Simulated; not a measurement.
**Molecular dynamics of CH$_{12}$O$_{5}$ (part 1 of 4)**

CH$_{12}$O$_{5}$ (disordered cell, 18 atoms in the cell), computed with DFT PBE-D3(BJ), scalar-relativistic, plane waves, PAW, no spin polarisation.

It belongs to a series of runs on one base structure; here: dynamics from the last frame of the run before.

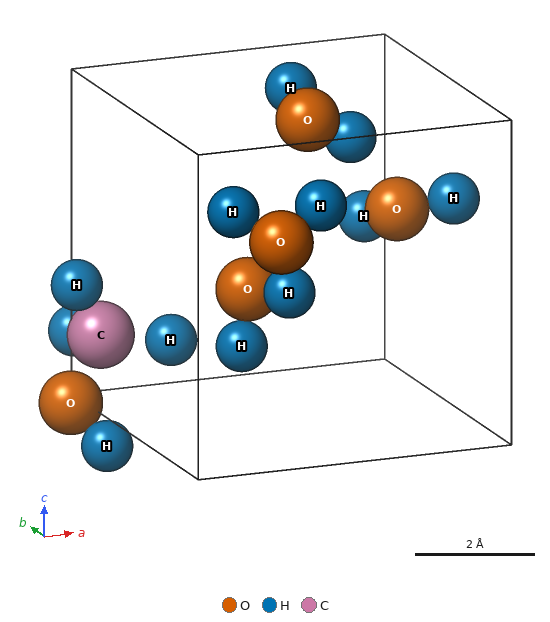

Fig. 1: The structure as given in the input (spheres-only view of the cell of the calculation, seen slightly off an axis).

### Results in brief

```json
{"quantity": "outcome", "value": "finished"}
{"quantity": "mean temperature over the second half", "value": "1457 K"}
{"quantity": "trajectory", "value": "400 steps, 200 fs"}
{"quantity": "ensemble", "value": "npt_langevin"}
{"quantity": "temperature in the input", "value": "1500.0 K"}
{"quantity": "time step", "value": "0.5 fs"}
{"quantity": "electrons treated", "value": "46"}
{"quantity": "potential energy (free energy of the electrons) (last step)", "value": "−3277.1166 eV"}
{"quantity": "Fermi energy (last step)", "value": "2.853 eV"}
{"quantity": "pressure (without the kinetic term) (last step)", "value": "9.35 GPa"}
{"quantity": "largest force (length of the vector) (last step)", "value": "6.383 eV/Å"}
{"quantity": "hardware", "value": "1 thread of Arm Neoverse V1, 24 GiB of memory available, shared host"}
{"quantity": "wall time", "value": "7.1 min"}
{"quantity": "peak memory", "value": "0.4 GiB"}
```

### Remarks

The input asks for low accuracy. The k-point mesh may be coarse for a cell of this size, so the results may not be converged. So short a trajectory is not equilibrated. The logged temperature at the start can lie below the typed one, since it is counted over all degrees of freedom.

### Input file
```yaml
accuracy: low
crystal:
  lattice:
    - [5.718479, 0.0, 0.0]
    - [0.0, 5.718479, 0.0]
    - [0.0, 0.0, 5.718479]
  atoms:
    - { symbol: O, position: [0.32323261, 1.1434728, 0.65801472] }
    - { symbol: H, position: [0.45793845, 1.16429972, 0.75159825] }
    - { symbol: H, position: [0.21084667, 1.24489104, 0.73656128] }
    - { symbol: O, position: [0.89182332, 0.63528018, 0.56978808] }
    - { symbol: H, position: [1.05562348, 0.5925266, 0.5959493] }
    - { symbol: H, position: [0.8489965, 0.78815373, 0.51163591] }
    - { symbol: O, position: [0.54024075, 0.47160258, 0.92585673] }
    - { symbol: H, position: [0.6931017, 0.51152318, 0.84530093] }
    - { symbol: H, position: [0.5537268, 0.63730444, 0.97820183] }
    - { symbol: O, position: [0.36558486, 0.51412783, 0.41167601] }
    - { symbol: H, position: [0.33889271, 0.49492681, 0.24416536] }
    - { symbol: H, position: [0.43785862, 0.36314613, 0.43327705] }
    - { symbol: C, position: [1.08626073, 0.98262448, 0.17713208] }
    - { symbol: O, position: [0.94195017, 0.86194109, 0.01504084] }
    - { symbol: H, position: [1.27728745, 0.89911337, 0.16287692] }
    - { symbol: H, position: [1.01947257, 0.76697167, -0.10098566] }
    - { symbol: H, position: [1.08540065, 1.18958099, 0.13558913] }
    - { symbol: H, position: [1.00540386, 0.97107736, 0.34177642] }
basis:
  ecutwfc: 420.0
kpoints:
  mp_grid: { grid: [1, 1, 1] }
hamiltonian:
  xc: pbe
  dispersion: d3bj
scf:
  occupations: { method: fermi_dirac, width: 0.02 }
  lower_state_search: "off"
md:
  timestep: 0.5
  n_steps: 400
  ensemble: npt_langevin
  temperature: 1500.0
  initial_velocities: maxwell_boltzmann
  seed: 651022
  friction: 0.01
  pressure: 5.0
  fix_cell: [angles]
  masses: [{ species: H, mass: 2.014 }]
```

Launched with:
```bash
dft run input.yaml --threads 1 --pin off --max-ram 3072MiB --backend cpu --events-out ev --progress --plain --runs-dir out
```

### Log
```
Warning: md: disabling space-group detection — thermal motion breaks the input geometry's symmetry, so no spatial operation reduces the k-mesh or symmetrises the density; time reversal is kept, so that k and −k are solved as one point where they differ and the mesh holds both, and exact exchange and, on two spinor components, a DFT+U term hold to it where the run has them: on two components no moment then forms, and a state that bears one, which a typed moment (crystal.atoms[].spin; refused beside efield: under a hybrid functional) reaches, can lie lower, under hf by electronvolts; crystal.symmetry.detect: false (a key that needs symmetry detection or time reversal refuses this as the deck is read) with time_reversal: false beside it drops time reversal too
Engine: dft, aarch64-unknown-linux-gnu
Pseudopotentials: kind: paw
Pseudopotential: O, paw, valence charge 6, recommended cutoff 420 eV (normal), O.paw
Pseudopotential: H, paw, valence charge 1, recommended cutoff 420 eV (normal), H.paw
Pseudopotential: C, paw, valence charge 4, recommended cutoff 420 eV (normal), C.paw
Functional definition: PBE
  parameter kappa = 0.804
  parameter beta = 0.06672455060314922
  exchange = pbe_x(kappa = kappa, mu = beta*pi^2/3)
  correlation = pbe_c(beta = beta)
Crystal: 18 atoms, lattice volume = 187.000 Å³
Basis set: ecut = 420 eV (smoothed over ±15.0 %; plane waves to 487.9 eV, density to 1951.5 eV), 4625 PW (Γ), exchange–correlation on 90×90×90 points (8 copies of the dense FFT grid, shifted against one another)
Bands: 41, of which v1, the nominal top of the filled ones, is band 23 counted from 1 (22 counted from 0)
Symmetry: 1 space group operations
k-points: 1
Non-local potential: O, projectors of the file, l = 0: 2, l = 1: 2, l = 2: 1
Non-local potential: H, projectors of the file, l = 0: 2, l = 1: 1
Non-local potential: C, projectors of the file, l = 0: 2, l = 1: 2, l = 2: 1
PAW form: soft (Blöchl's): semilocal exchange-correlation on the pseudo side does not see the compensation charge
PAW one-centre angular grid: O, 110 points (default); XC on 64 Gauss nodes
PAW one-centre angular grid: H, 110 points (default); XC on 64 Gauss nodes
PAW one-centre angular grid: C, 110 points (default); XC on 64 Gauss nodes
Initial density: superposition of atomic densities (neutral atoms: chi_scale 0, normalization atom), corrected by the library's trained network
Initial wavefunctions: pseudopotential atomic-orbital guess
Functional: x = pbe(κ = 0.804, μ = 0.2195149727645171), c = pbe(β = 0.06672455060314922)
SCF iter   1: F=—  HF=-3278.836220 eV  |F-HF|=—  |Δ(HF+E_count)|=         —  Δρ=4.05e-3  dr2=2.52e-2  ethr=1.77e-3  ⟨swp⟩=7.0  Hψ=220  notcnv=0  defer=1
preconditioner: auto → Resta (q_TF=auto, 2.160 Å⁻¹)  ε∞=2.2  [insulator: Δε(μ)=3.968 eV  Ē_g=16.969 eV  σ=0.020 eV  W_gap=1.00  n_scr=26 (ndim 8)  ℏωp=18.4 eV  f_vac=0.255  D(μ)=0.00/eV (n_scr^D=0)  ε∞_Penn≈2.2]
SCF iter   2: F=—  HF=-3278.828946 eV  |F-HF|=—  |Δ(HF+E_count)|=   7.27e-3  Δρ=1.88e-3  dr2=4.28e-3  ethr=5.49e-5  ⟨swp⟩=2.0  Hψ=68  notcnv=0  defer=12
SCF iter   3: F=—  HF=-3278.828401 eV  |F-HF|=—  |Δ(HF+E_count)|=   5.45e-4  Δρ=6.73e-4  dr2=1.06e-3  ethr=9.30e-6  ⟨swp⟩=2.0  Hψ=52  notcnv=0  defer=12
SCF iter   4: F=—  HF=-3278.828286 eV  |F-HF|=—  |Δ(HF+E_count)|=   1.15e-4  Δρ=2.02e-4  dr2=7.13e-5  ethr=2.30e-6  ⟨swp⟩=2.0  Hψ=53  notcnv=0  defer=12
SCF iter   5: F=—  HF=-3278.828233 eV  |F-HF|=—  |Δ(HF+E_count)|=   5.34e-5  Δρ=9.24e-5  dr2=1.43e-5  ethr=1.55e-7  ⟨swp⟩=2.0  Hψ=52  notcnv=0  defer=12
SCF iter   6: F=—  HF=-3278.828235 eV  |F-HF|=—  |Δ(HF+E_count)|=   2.06e-6  Δρ=2.97e-5  dr2=1.22e-6  ethr=3.10e-8  ⟨swp⟩=2.0  Hψ=52  notcnv=0  defer=12
SCF iter   7: F=—  HF=-3278.828235 eV  |F-HF|=—  |Δ(HF+E_count)|=   1.52e-7  Δρ=9.83e-6  dr2=1.59e-7  ethr=2.65e-9  ⟨swp⟩=2.0  Hψ=52  notcnv=0  defer=12
SCF iter   8: F=-3278.828235 eV  HF=-3278.828235 eV  |F-HF|=5.94e-9  |Δ(HF+E_count)|=   1.48e-8  Δρ=2.31e-6  dr2=1.16e-8  ethr=3.91e-11  ⟨swp⟩=3.0  Hψ=138  notcnv=0
SCF 1 converged in 8 iterations: F = -3278.828235 eV  dr2 = 1.16e-8
  greatest PAW one-centre occupation: 0.870 electrons in one spin orbital (limit 2), on the O atom at site 0 (counted from 0), in its partial waves of l = 0
md step     0: t =     0.00 fs  T =  1416.7 K  F+E_penalty+E_count = -3278.82823477 eV  E_kin = 3.296130 eV  conserved = -3270.37246710 eV  P_inst = 1.6172 GPa  V = 187.0000 Å³  selection 1  (8 SCF iters)
Crystal: 18 atoms, lattice volume = 187.012 Å³
Initial density: handed on by an earlier stage of this run
Initial wavefunctions: those handed on with the density
iter 1 solved again at ethr=6.03e-5 eV; its pass at ethr=3.10e-3 eV (dr2=2.77e-2 eV) is discarded
SCF iter   1: F=—  HF=-3278.820060 eV  |F-HF|=—  |Δ(HF+E_count)|=         —  Δρ=5.25e-3  dr2=2.86e-2  ethr=6.03e-5  ⟨swp⟩=3.0  Hψ=213  notcnv=0
preconditioner: auto → Resta (q_TF=auto, 2.160 Å⁻¹)  ε∞=2.2  [insulator: Δε(μ)=3.903 eV  Ē_g=16.819 eV  σ=0.020 eV  W_gap=1.00  n_scr=26 (ndim 8)  ℏωp=18.4 eV  f_vac=0.261  D(μ)=0.00/eV (n_scr^D=0)  ε∞_Penn≈2.2]
SCF iter   2: F=—  HF=-3278.814264 eV  |F-HF|=—  |Δ(HF+E_count)|=   5.80e-3  Δρ=2.21e-3  dr2=3.13e-3  ethr=6.03e-5  ⟨swp⟩=2.0  Hψ=77  notcnv=0
SCF iter   3: F=—  HF=-3278.814199 eV  |F-HF|=—  |Δ(HF+E_count)|=   6.51e-5  Δρ=9.31e-4  dr2=5.92e-4  ethr=6.81e-6  ⟨swp⟩=2.0  Hψ=52  notcnv=0
SCF iter   4: F=—  HF=-3278.814284 eV  |F-HF|=—  |Δ(HF+E_count)|=   8.46e-5  Δρ=1.91e-4  dr2=4.95e-5  ethr=1.29e-6  ⟨swp⟩=2.0  Hψ=55  notcnv=0
SCF iter   5: F=—  HF=-3278.814222 eV  |F-HF|=—  |Δ(HF+E_count)|=   6.12e-5  Δρ=5.43e-5  dr2=5.32e-6  ethr=1.08e-7  ⟨swp⟩=2.0  Hψ=64  notcnv=0
SCF iter   6: F=—  HF=-3278.814230 eV  |F-HF|=—  |Δ(HF+E_count)|=   7.25e-6  Δρ=2.86e-5  dr2=1.33e-6  ethr=1.16e-8  ⟨swp⟩=2.0  Hψ=56  notcnv=0
SCF iter   7: F=—  HF=-3278.814230 eV  |F-HF|=—  |Δ(HF+E_count)|=   8.54e-9  Δρ=6.41e-6  dr2=7.91e-8  ethr=2.89e-9  ⟨swp⟩=2.0  Hψ=59  notcnv=0
SCF iter   8: F=-3278.814230 eV  HF=-3278.814230 eV  |F-HF|=3.14e-9  |Δ(HF+E_count)|=   4.34e-8  Δρ=1.41e-6  dr2=3.51e-9  ethr=3.91e-11  ⟨swp⟩=5.0  Hψ=126  notcnv=0
SCF 2 converged in 8 iterations: F = -3278.814230 eV  dr2 = 3.51e-9
  greatest PAW one-centre occupation: 0.869 electrons in one spin orbital (limit 2), on the O atom at site 0 (counted from 0), in its partial waves of l = 0
md step     1: t =     0.50 fs  T =  1477.1 K  F+E_penalty+E_count = -3278.81422973 eV  E_kin = 3.436759 eV  conserved = -3270.37159620 eV  P_inst = 0.6210 GPa  V = 187.0123 Å³  selection 1  (8 SCF iters)
[... from here on the SCF iterations and repeated set-up lines of each step are left out, up to the last step ...]
md step     2: t =     1.00 fs  T =  1527.4 K  F+E_penalty+E_count = -3278.72955711 eV  E_kin = 3.553822 eV  conserved = -3270.37004511 eV  P_inst = -0.1245 GPa  V = 187.0385 Å³  selection 1  (8 SCF iters)
md step     3: t =     1.50 fs  T =  1405.3 K  F+E_penalty+E_count = -3278.59495603 eV  E_kin = 3.269625 eV  conserved = -3270.36696666 eV  P_inst = -0.8157 GPa  V = 187.0735 Å³  selection 1  (8 SCF iters)
md step     4: t =     2.00 fs  T =  1398.8 K  F+E_penalty+E_count = -3278.44252156 eV  E_kin = 3.254520 eV  conserved = -3270.36536691 eV  P_inst = -1.2421 GPa  V = 187.1167 Å³  selection 1  (8 SCF iters)
md step     5: t =     2.50 fs  T =  1364.4 K  F+E_penalty+E_count = -3278.29685497 eV  E_kin = 3.174435 eV  conserved = -3270.36405125 eV  P_inst = -1.6321 GPa  V = 187.1607 Å³  selection 1  (6 SCF iters)
md step     6: t =     3.00 fs  T =  1316.5 K  F+E_penalty+E_count = -3278.18238767 eV  E_kin = 3.062978 eV  conserved = -3270.36327409 eV  P_inst = -1.9700 GPa  V = 187.2009 Å³  selection 1  (6 SCF iters)
md step     7: t =     3.50 fs  T =  1287.9 K  F+E_penalty+E_count = -3278.11607950 eV  E_kin = 2.996587 eV  conserved = -3270.36334787 eV  P_inst = -2.2597 GPa  V = 187.2364 Å³  selection 1  (6 SCF iters)
md step     8: t =     4.00 fs  T =  1283.0 K  F+E_penalty+E_count = -3278.09291391 eV  E_kin = 2.985123 eV  conserved = -3270.36394188 eV  P_inst = -2.4567 GPa  V = 187.2739 Å³  selection 1  (6 SCF iters)
md step     9: t =     4.50 fs  T =  1279.0 K  F+E_penalty+E_count = -3278.11077071 eV  E_kin = 2.975715 eV  conserved = -3270.36400275 eV  P_inst = -2.5377 GPa  V = 187.3114 Å³  selection 1  (6 SCF iters)
md step    10: t =     5.00 fs  T =  1279.5 K  F+E_penalty+E_count = -3278.16916055 eV  E_kin = 2.976971 eV  conserved = -3270.36442746 eV  P_inst = -2.4820 GPa  V = 187.3442 Å³  selection 1  (8 SCF iters)
md step    11: t =     5.50 fs  T =  1321.5 K  F+E_penalty+E_count = -3278.25324012 eV  E_kin = 3.074702 eV  conserved = -3270.36548472 eV  P_inst = -2.2514 GPa  V = 187.3742 Å³  selection 1  (6 SCF iters)
md step    12: t =     6.00 fs  T =  1437.7 K  F+E_penalty+E_count = -3278.34867678 eV  E_kin = 3.345015 eV  conserved = -3270.36651898 eV  P_inst = -1.7812 GPa  V = 187.3938 Å³  selection 1  (6 SCF iters)
md step    13: t =     6.50 fs  T =  1478.4 K  F+E_penalty+E_count = -3278.44231581 eV  E_kin = 3.439700 eV  conserved = -3270.36742864 eV  P_inst = -1.2771 GPa  V = 187.4087 Å³  selection 1  (6 SCF iters)
md step    14: t =     7.00 fs  T =  1521.3 K  F+E_penalty+E_count = -3278.51828111 eV  E_kin = 3.539546 eV  conserved = -3270.36976011 eV  P_inst = -0.6669 GPa  V = 187.4160 Å³  selection 1  (6 SCF iters)
md step    15: t =     7.50 fs  T =  1560.7 K  F+E_penalty+E_count = -3278.54566481 eV  E_kin = 3.631221 eV  conserved = -3270.37164017 eV  P_inst = 0.0487 GPa  V = 187.4098 Å³  selection 1  (6 SCF iters)
md step    16: t =     8.00 fs  T =  1513.4 K  F+E_penalty+E_count = -3278.50635340 eV  E_kin = 3.521298 eV  conserved = -3270.37198598 eV  P_inst = 0.8288 GPa  V = 187.4009 Å³  selection 1  (6 SCF iters)
md step    17: t =     8.50 fs  T =  1476.0 K  F+E_penalty+E_count = -3278.40589285 eV  E_kin = 3.434131 eV  conserved = -3270.37121245 eV  P_inst = 1.7835 GPa  V = 187.3952 Å³  selection 1  (6 SCF iters)
md step    18: t =     9.00 fs  T =  1296.4 K  F+E_penalty+E_count = -3278.25928827 eV  E_kin = 3.016282 eV  conserved = -3270.36859156 eV  P_inst = 2.5681 GPa  V = 187.3928 Å³  selection 1  (6 SCF iters)
md step    19: t =     9.50 fs  T =  1280.0 K  F+E_penalty+E_count = -3278.09655188 eV  E_kin = 2.978078 eV  conserved = -3270.36640513 eV  P_inst = 3.5010 GPa  V = 187.4010 Å³  selection 1  (6 SCF iters)
md step    20: t =    10.00 fs  T =  1221.4 K  F+E_penalty+E_count = -3277.97209172 eV  E_kin = 2.841715 eV  conserved = -3270.36312176 eV  P_inst = 4.1313 GPa  V = 187.4321 Å³  selection 1  (8 SCF iters)
md step    21: t =    10.50 fs  T =  1194.0 K  F+E_penalty+E_count = -3277.92762097 eV  E_kin = 2.777995 eV  conserved = -3270.36297390 eV  P_inst = 4.4369 GPa  V = 187.4802 Å³  selection 1  (6 SCF iters)
md step    22: t =    11.00 fs  T =  1227.6 K  F+E_penalty+E_count = -3277.95085027 eV  E_kin = 2.856145 eV  conserved = -3270.36458115 eV  P_inst = 4.5487 GPa  V = 187.5362 Å³  selection 1  (6 SCF iters)
md step    23: t =    11.50 fs  T =  1161.5 K  F+E_penalty+E_count = -3278.02097791 eV  E_kin = 2.702412 eV  conserved = -3270.36577096 eV  P_inst = 4.3132 GPa  V = 187.5986 Å³  selection 1  (6 SCF iters)
md step    24: t =    12.00 fs  T =  1187.2 K  F+E_penalty+E_count = -3278.11088658 eV  E_kin = 2.762253 eV  conserved = -3270.36654437 eV  P_inst = 3.9791 GPa  V = 187.6672 Å³  selection 1  (6 SCF iters)
md step    25: t =    12.50 fs  T =  1187.8 K  F+E_penalty+E_count = -3278.19361121 eV  E_kin = 2.763743 eV  conserved = -3270.36550670 eV  P_inst = 3.4642 GPa  V = 187.7355 Å³  selection 1  (6 SCF iters)
md step    26: t =    13.00 fs  T =  1226.2 K  F+E_penalty+E_count = -3278.26805030 eV  E_kin = 2.852887 eV  conserved = -3270.36582902 eV  P_inst = 2.8793 GPa  V = 187.7957 Å³  selection 1  (6 SCF iters)
md step    27: t =    13.50 fs  T =  1223.1 K  F+E_penalty+E_count = -3278.32519871 eV  E_kin = 2.845828 eV  conserved = -3270.36583314 eV  P_inst = 2.1088 GPa  V = 187.8494 Å³  selection 1  (6 SCF iters)
md step    28: t =    14.00 fs  T =  1233.2 K  F+E_penalty+E_count = -3278.36026688 eV  E_kin = 2.869201 eV  conserved = -3270.36563427 eV  P_inst = 1.2893 GPa  V = 187.9036 Å³  selection 1  (6 SCF iters)
md step    29: t =    14.50 fs  T =  1198.7 K  F+E_penalty+E_count = -3278.38445242 eV  E_kin = 2.788926 eV  conserved = -3270.36543766 eV  P_inst = 0.4145 GPa  V = 187.9555 Å³  selection 1  (6 SCF iters)
md step    30: t =    15.00 fs  T =  1221.5 K  F+E_penalty+E_count = -3278.39825536 eV  E_kin = 2.842016 eV  conserved = -3270.36565967 eV  P_inst = -0.3701 GPa  V = 188.0080 Å³  selection 1  (8 SCF iters)
md step    31: t =    15.50 fs  T =  1227.5 K  F+E_penalty+E_count = -3278.39823619 eV  E_kin = 2.856035 eV  conserved = -3270.36630071 eV  P_inst = -1.1540 GPa  V = 188.0613 Å³  selection 1  (6 SCF iters)
md step    32: t =    16.00 fs  T =  1223.1 K  F+E_penalty+E_count = -3278.38055263 eV  E_kin = 2.845718 eV  conserved = -3270.36564491 eV  P_inst = -1.8858 GPa  V = 188.1112 Å³  selection 1  (6 SCF iters)
md step    33: t =    16.50 fs  T =  1225.6 K  F+E_penalty+E_count = -3278.34742028 eV  E_kin = 2.851480 eV  conserved = -3270.36498120 eV  P_inst = -2.5367 GPa  V = 188.1687 Å³  selection 1  (6 SCF iters)
md step    34: t =    17.00 fs  T =  1231.7 K  F+E_penalty+E_count = -3278.30599296 eV  E_kin = 2.865857 eV  conserved = -3270.36477555 eV  P_inst = -3.0960 GPa  V = 188.2244 Å³  selection 1  (6 SCF iters)
md step    35: t =    17.50 fs  T =  1208.2 K  F+E_penalty+E_count = -3278.27244829 eV  E_kin = 2.811063 eV  conserved = -3270.36393406 eV  P_inst = -3.5556 GPa  V = 188.2696 Å³  selection 1  (6 SCF iters)
```
